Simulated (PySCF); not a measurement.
```xyz
6
charge 0, multiplicity 1
C    -0.6005   -0.0333    0.0064
C     0.8523   -0.0218   -0.0093
P     2.3994   -0.0103   -0.0254
H    -1.0014   -0.5741   -0.8667
H    -0.9825   -0.5273    0.9149
H    -1.0048    0.9921   -0.0163
```

Work out the structure from the coordinates.

The molecule is C2H3P. SMILES: `CC#P`. It has no ring. This geometry has C3v symmetry. Coordination: 1 C tetrahedral; 1 C linear.

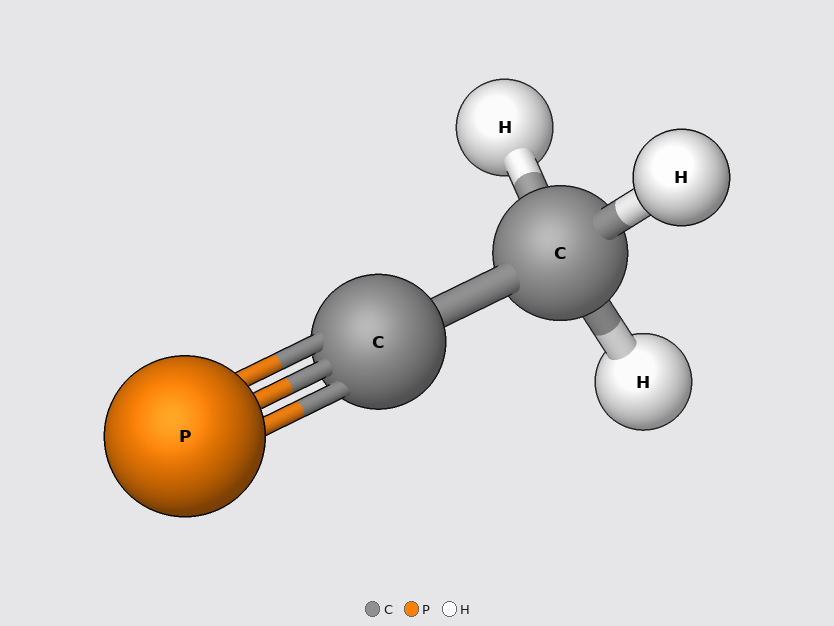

(Drawn from a calculation with PySCF.)

Cost: the PBE0/pcSseg-1 NMR shielding run behind this (6 atoms in its input) took 2.5 s (wall time) on one thread of Arm Neoverse V2, with a peak memory of 0.36 GiB. The host was shared with other jobs, which can slow a run.
